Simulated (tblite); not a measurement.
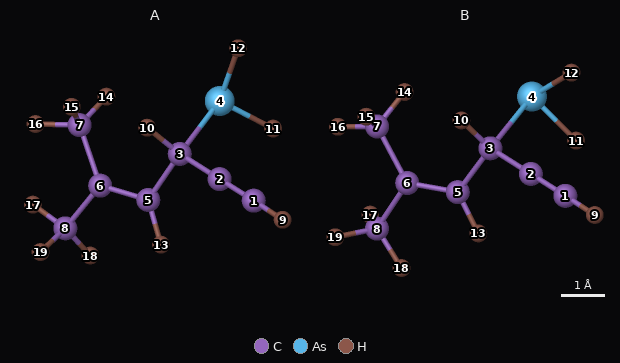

Two geometries of C7H11As, drawn at one scale. One is the start of a relaxation, the other its converged end. The picture is a ball-and-stick view, seen at a tilt.

Method: GFN2-xTB geometry optimisation, gas phase in tblite. 

Which geometry has the lower energy?

Answer. Structure B is the relaxed one. The largest move after the best rigid fit is that of H17, 0.82 Å. By element the largest moves are H 0.82 Å, C 0.33 Å, As 0.15 Å. Some distances before and after: As4–H12 1.569 → 1.503 Å, C3–As4 1.973 → 2.032 Å, As4–H11 1.547 → 1.498 Å, C1–C2 1.238 → 1.199 Å. Among the angles between lasting bonds that change: H11–As4–H12 109.7° → 89.5°, C3–As4–H11 112.2° → 93.8°, C3–As4–H12 106.4° → 93.9°. Among other motions, groups turn about C6–C8 by about 50°. After 97 geometry steps the energy has fallen by 28.3 kcal/mol.

Run time: the GFN2-xTB geometry optimisation behind this (19 atoms in its input) took 1.2 s of wall time on one thread of Arm Neoverse N1, with a peak memory of 0.18 GiB. The host was shared with other jobs.
